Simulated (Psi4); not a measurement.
## Run report: C₆H₆, single-point calculation (part 1 of 2)

- system: C₆H₆, multiplicity 3
- method: wB97X/def2-SVP, UKS (Psi4 1.11)

The geometry is that of the parent species in another charge or spin state. The geometry comes from this level: PBE0-D4/def2-TZVP.

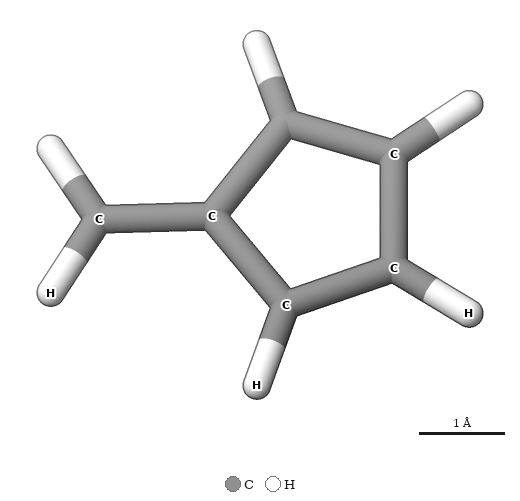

Fig. 1: The structure (stick view, seen at a tilt). Bond lengths as drawn: C–C 1.34 to 1.47 Å and C–H 1.08 Å.

**Input file (run.py)**
```python
import psi4

psi4.set_memory('1600 MB')
psi4.set_num_threads(1)
psi4.set_output_file('run.log', False)

with open('c6h6.xyz') as f:
    atoms = ''.join(f.readlines()[2:])
geom = psi4.geometry('0 3\n' + atoms + 'symmetry c1\nno_reorient\nno_com')

options = {'basis': 'def2-SVP', 'reference': 'uks', 'puream': True, 'e_convergence': 1e-09, 'd_convergence': 1e-08, 'scf_type': 'pk', 'dft_radial_points': 99, 'dft_spherical_points': 590, 'maxiter': 200}
psi4.set_options(options)

e, wfn = psi4.energy('wb97x', molecule=geom, return_wfn=True)
psi4.oeprop(wfn, 'MAYER_INDICES', 'QUADRUPOLE', 'LOWDIN_CHARGES')
print(f'wb97x energy: {e:.10f} Eh')
for k, v in sorted(psi4.core.scalar_variables().items()):
    print(f'{k:45s} {v:18.10f}')
```

**File c6h6.xyz**
```
12
C6H6
C     -0.818100    -1.597600     0.906600
C     -0.269900    -0.537800     0.305500
C      0.652900     0.430400     0.902600
C      0.964800     1.337500    -0.041700
C      0.261500     0.997400    -1.282700
C     -0.471600    -0.113400    -1.081700
H     -1.493400    -2.259800     0.376500
H     -0.605400    -1.830200     1.944100
H      1.002400     0.394600     1.924400
H      1.624900     2.186300     0.076600
H      0.333200     1.561600    -2.202900
H     -1.104400    -0.624200    -1.793300
```

Command:
```bash
python run.py
```

**What the program printed**
```
h
    h
    h

    -----------------------------------------------------------------------

    Memory:     1.5 GiB
    Threads:    1
                ecpint, einsums, f̶o̶r̶t̶e̶, gauxc, gcp, g̶d̶m̶a̶, geometric, g̶p̶u̶_̶d̶f̶c̶c̶,
                i̶n̶t̶e̶g̶r̶a̶t̶o̶r̶x̶x̶, i̶p̶i̶, libefp, m̶d̶i̶, m̶p̶2̶d̶, m̶r̶c̶c̶, ooo,
                o̶p̶e̶n̶f̶e̶r̶m̶i̶o̶n̶p̶s̶i̶4̶, pcmsolver, p̶s̶i̶4̶f̶o̶c̶k̶c̶i̶, p̶s̶i̶x̶a̶s̶,
                p̶y̶e̶i̶n̶s̶u̶m̶s̶, r̶e̶s̶p̶, s̶i̶m̶i̶n̶t̶, s̶n̶s̶m̶p̶2̶,
                v̶2̶r̶d̶m̶_̶c̶a̶s̶s̶c̶f̶

   => Loading Basis Set <=

    Name: DEF2-SVP
    Role: ORBITAL
    Keyword: BASIS

         ---------------------------------------------------------
                                   SCF
                              UKS Reference
                        1 Threads,   1525 MiB Core
         ---------------------------------------------------------

  ==> Geometry <==

    Molecular point group: c1
    Full point group: C1

    Geometry (in Angstrom), charge = 0, multiplicity = 3:

       Center              X                  Y                   Z               Mass
    ------------   -----------------  -----------------  -----------------  -----------------
         C           -0.818100000000    -1.597600000000     0.906600000000    12.000000000000
         C           -0.269900000000    -0.537800000000     0.305500000000    12.000000000000
         C            0.652900000000     0.430400000000     0.902600000000    12.000000000000
         C            0.964800000000     1.337500000000    -0.041700000000    12.000000000000
         C            0.261500000000     0.997400000000    -1.282700000000    12.000000000000
         C           -0.471600000000    -0.113400000000    -1.081700000000    12.000000000000
         H           -1.493400000000    -2.259800000000     0.376500000000     1.007825032230
         H           -0.605400000000    -1.830200000000     1.944100000000     1.007825032230
         H            1.002400000000     0.394600000000     1.924400000000     1.007825032230
         H            1.624900000000     2.186300000000     0.076600000000     1.007825032230
         H            0.333200000000     1.561600000000    -2.202900000000     1.007825032230
         H           -1.104400000000    -0.624200000000    -1.793300000000     1.007825032230

  Running in c1 symmetry.

  Rotational constants: A =      0.27634  B =      0.12778  C =      0.08738 [cm^-1]
  Rotational constants: A =   8284.61055  B =   3830.71630  C =   2619.58555 [MHz]
  Nuclear repulsion =  201.663546874712381

  Charge       = 0
  Multiplicity = 3
  Electrons    = 42
  Nalpha       = 22
  Nbeta        = 20

  ==> Algorithm <==

  SCF Algorithm Type is PK.
  DIIS enabled.
  MOM disabled.
  Fractional occupation disabled.
  Guess Type is SAD.
  Energy threshold   = 1.00e-09
  Density threshold  = 1.00e-08
  Integral threshold = 1.00e-12

  ==> Primary Basis <==

  Basis Set: DEF2-SVP
    Blend: DEF2-SVP
    Number of shells: 54
    Number of basis functions: 114
    Number of Cartesian functions: 120
    Spherical Harmonics?: true
    Max angular momentum: 2

  ==> DFT Potential <==

   => LibXC <=

    Version 7.1.2

   => Composite Functional: WB97X <=

    wB97X Hyb-GGA Exchange-Correlation Functional

    Deriv               =              1
    GGA                 =           TRUE
    Meta                =          FALSE

    Exchange Hybrid     =           TRUE
    MP2 Hybrid          =          FALSE

   => Exchange-Correlation Functionals <=

    1.0000   wB97X range-separated functional

   => Exact (HF) Exchange <=

    0.8423            HF,LR [omega = 0.3000]
    0.1577               HF

   => LibXC Density Thresholds  <==

    XC_HYB_GGA_XC_WB97X:  1.00E-14

   => Molecular Quadrature <=

    Radial Scheme          =       TREUTLER
    Pruning Scheme         =           NONE
    Nuclear Scheme         =       TREUTLER

    Blocking Scheme        =         OCTREE
    BS radius alpha        =              1
    Pruning alpha          =              1
    Radial Points          =             99
    Spherical Points       =            590
    Total Points           =         653121
    Total Blocks           =           4603
    Max Points             =            256
    Max Functions          =            113
    Weights Tolerance      =       1.00E-15

  ==> Integral Setup <==

  Using in-core PK algorithm.
   Calculation information:
      Number of atoms:                  12
      Number of AO shells:              54
      Number of primitives:            102
      Number of atomic orbitals:       120
      Number of basis functions:       114

      Integral cutoff                 1.00e-12
      Number of threads:                 1

  Performing in-core PK
  Using 64461870 doubles for integral storage.
  We computed 1020763 shell quartets total.
  Whereas there are 1103355 unique shell quartets.

  Computing range-separated integrals for PK
  We computed 1020763 wK shell quartets total.
  Whereas there are 1103355 wK unique shell quartets.

  ==> DiskJK: Disk-Based J/K Matrices <==

    J tasked:                  Yes
    K tasked:                  Yes
    wK tasked:                 Yes
    Omega:               3.000E-01
    Memory [MiB]:             1029
    Schwarz Cutoff:          1E-12

  Cached 6.3% of DFT collocation blocks in 0.107 [GiB].

  Minimum eigenvalue in the overlap matrix is 7.5634386566E-04.
  Reciprocal condition number of the overlap matrix is 1.1776068565E-04.
    Using symmetric orthogonalization.

  ==> Pre-Iterations <==

  SCF Guess: Superposition of Atomic Densities via on-the-fly atomic UHF (no occupation information).

   -------------------------
    Irrep   Nso     Nmo
   -------------------------
     A        114     114
   -------------------------
    Total     114     114
   -------------------------

  ==> Iterations <==

                        Total Energy        Delta E     RMS |[F,P]|

   @UKS iter SAD:  -231.42773088361238   -2.31428e+02   0.00000e+00
   @UKS iter   1:  -231.69312911618385   -2.65398e-01   4.59715e-03 ADIIS/DIIS
   @UKS iter   2:  -231.80586551799334   -1.12736e-01   2.92204e-03 ADIIS/DIIS
   @UKS iter   3:  -231.86521724285436   -5.93517e-02   3.58096e-04 ADIIS/DIIS
   @UKS iter   4:  -231.86692190800517   -1.70467e-03   2.16654e-04 ADIIS/DIIS
   @UKS iter   5:  -231.86763396157238   -7.12054e-04   8.11421e-05 DIIS
   @UKS iter   6:  -231.86790841877121   -2.74457e-04   3.75205e-05 DIIS
   @UKS iter   7:  -231.86796928739469   -6.08686e-05   1.31438e-05 DIIS
   @UKS iter   8:  -231.86797322231828   -3.93492e-06   5.17600e-06 DIIS
   @UKS iter   9:  -231.86797452725276   -1.30493e-06   2.35735e-06 DIIS
   @UKS iter  10:  -231.86797486772690   -3.40474e-07   1.29402e-06 DIIS
   @UKS iter  11:  -231.86797492333613   -5.56092e-08   4.93455e-07 DIIS
   @UKS iter  12:  -231.86797493073107   -7.39493e-09   1.49331e-07 DIIS
   @UKS iter  13:  -231.86797493105166   -3.20597e-10   9.88386e-08 DIIS
   @UKS iter  14:  -231.86797493115051   -9.88507e-11   1.57379e-08 DIIS
   @UKS iter  15:  -231.86797493115441   -3.89377e-12   5.95166e-09 DIIS
  Energy and wave function converged.

  ==> Post-Iterations <==

   Electrons on quadrature grid:
      Nalpha   =   21.9999994358 ; deviation = -5.642e-07
      Nbeta    =   19.9999991347 ; deviation = -8.653e-07
      Ntotal   =   41.9999985705 ; deviation = -1.430e-06

   @Spin Contamination Metric:   3.658339166E-02
   @S^2 Expected:                2.000000000E+00
   @S^2 Observed:                2.036583392E+00
   @S   Expected:                1.000000000E+00
   @S   Observed:                1.000000000E+00

    Orbital Energies [Eh]
    ---------------------

    Alpha Occupied:

       1A    -10.292874     2A    -10.292861     3A    -10.282040
       4A    -10.281890     5A    -10.265497     6A    -10.243311
       7A     -1.017953     8A     -0.873212     9A     -0.867134
      10A     -0.752869    11A     -0.672288    12A     -0.669154
      13A     -0.610774    14A     -0.537324    15A     -0.530357
      16A     -0.522685    17A     -0.503830    18A     -0.481681
      19A     -0.447510    20A     -0.377842    21A     -0.373964
      22A     -0.223502

    Alpha Virtual:

      23A      0.124519    24A      0.164087    25A      0.173847
      26A      0.191979    27A      0.194429    28A      0.222365
      29A      0.230470    30A      0.242628    31A      0.326868
      32A      0.328377    33A      0.397605    34A      0.416462
      35A      0.449720    36A      0.458023    37A      0.494820
      38A      0.513616    39A      0.522048    40A      0.560526
      41A      0.565461    42A      0.573290    43A      0.578815
      44A      0.614611    45A      0.619961    46A      0.640989
      47A      0.698105    48A      0.710451    49A      0.728939
      50A      0.766765    51A      0.774415    52A      0.778216
      53A      0.791640    54A      0.806074    55A      0.829259
      56A      0.831142    57A      0.854583    58A      0.910267
      59A      0.915447    60A      0.965332    61A      1.010697
      62A      1.134792    63A      1.201577    64A      1.248494
      65A      1.304124    66A      1.337179    67A      1.347094
      68A      1.352762    69A      1.370003    70A      1.375076
      71A      1.398582    72A      1.405465    73A      1.697667
      74A      1.725087    75A      1.735047    76A      1.765776
      77A      1.780135    78A      1.783010    79A      1.790778
      80A      1.868743    81A      1.872128    82A      1.894746
      83A      1.916540    84A      1.943172    85A      2.000740
      86A      2.030949    87A      2.035889    88A      2.135651
      89A      2.172705    90A      2.196007    91A      2.201745
      92A      2.209861    93A      2.241655    94A      2.249224
      95A      2.303403    96A      2.391607    97A      2.414029
      98A      2.431200    99A      2.472313   100A      2.607909
     101A      2.648336   102A      2.692591   103A      2.711989
     104A      2.732386   105A      2.777608   106A      2.837756
     107A      2.847327   108A      2.877787   109A      2.974610
     110A      3.050266   111A      3.133219   112A      3.469425
     113A      3.493473   114A      3.587467

    Beta Occupied:

       1A    -10.287308     2A    -10.287303     3A    -10.280493
       4A    -10.280337     5A    -10.267954     6A    -10.238075
       7A     -0.999358     8A     -0.861023     9A     -0.835078
      10A     -0.731605    11A     -0.660169    12A     -0.656198
      13A     -0.601990    14A     -0.529778    15A     -0.521728
      16A     -0.495158    17A     -0.477074    18A     -0.459453
      19A     -0.439670    20A     -0.329035

    Beta Virtual:

      21A     -0.070199    22A      0.052073    23A      0.168596
      24A      0.184061    25A      0.196744    26A      0.198312
      27A      0.216044    28A      0.225279    29A      0.235506
      30A      0.248364    31A      0.330329    32A      0.330773
      33A      0.401204    34A      0.418951    35A      0.455929
      36A      0.458998    37A      0.497055    38A      0.512973
      39A      0.526412    40A      0.571213    41A      0.575505
      42A      0.580415    43A      0.583929    44A      0.635156
      45A      0.639811    46A      0.649715    47A      0.722501
      48A      0.727205    49A      0.736596    50A      0.768989
      51A      0.770484    52A      0.787371    53A      0.795523
      54A      0.806890    55A      0.832137    56A      0.836370
      57A      0.859476    58A      0.917960    59A      0.923655
      60A      0.968772    61A      1.012823    62A      1.135807
      63A      1.203587    64A      1.268821    65A      1.326116
      66A      1.336009    67A      1.347016    68A      1.368258
      69A      1.374405    70A      1.394093    71A      1.420419
      72A      1.429781    73A      1.702422    74A      1.732814
      75A      1.735184    76A      1.779291    77A      1.783187
      78A      1.790584    79A      1.794948    80A      1.876756
      81A      1.890073    82A      1.903004    83A      1.923026
      84A      1.965863    85A      2.020014    86A      2.044767
      87A      2.051281    88A      2.164085    89A      2.173747
      90A      2.224353    91A      2.226585    92A      2.232463
      93A      2.244483    94A      2.274395    95A      2.314512
      96A      2.416475    97A      2.422590    98A      2.463133
      99A      2.475954   100A      2.631780   101A      2.678357
     102A      2.709474   103A      2.736339   104A      2.743783
     105A      2.784773   106A      2.845305   107A      2.859548
     108A      2.885131   109A      2.983715   110A      3.060563
     111A      3.139700   112A      3.476066   113A      3.501816
     114A      3.595441

    Final Occupation by Irrep:
              A
    DOCC [    20 ]
    SOCC [     2 ]
    NA   [    22 ]
    NB   [    20 ]

  @UKS Final Energy:  -231.86797493115441

   => Energetics <=

    Nuclear Repulsion Energy =            201.6635468747123809
    One-Electron Energy =                -709.8474952827357356
    Two-Electron Energy =                 300.2580262816404684
    DFT Exchange-Correlation Energy =     -23.9420528047715138
    Empirical Dispersion Energy =           0.0000000000000000
    VV10 Nonlocal Energy =                  0.0000000000000000
    Total Energy =                       -231.8679749311544072

  UHF NO Occupations:
  HONO-2 :   20  A 1.9846719
  HONO-1 :   21  A 1.0000000
  HONO-0 :   22  A 1.0000000
  LUNO+0 :   23  A 0.0153281
  LUNO+1 :   24  A 0.0006387
  LUNO+2 :   25  A 0.0006043
  LUNO+3 :   26  A 0.0005835

Computation Completed

Properties will be evaluated at   0.000000,   0.000000,   0.000000 [a0]

Properties computed using the SCF density matrix

 Multipole Moments:

 ------------------------------------------------------------------------------------
     Multipole            Electronic (a.u.)      Nuclear  (a.u.)        Total (a.u.)
 ------------------------------------------------------------------------------------
```

Time and hardware: the Psi4 run behind this (12 atoms in its input) took 48 s of wall time on one thread of Intel Xeon 6975P-C (Granite Rapids). The host was shared with other jobs.
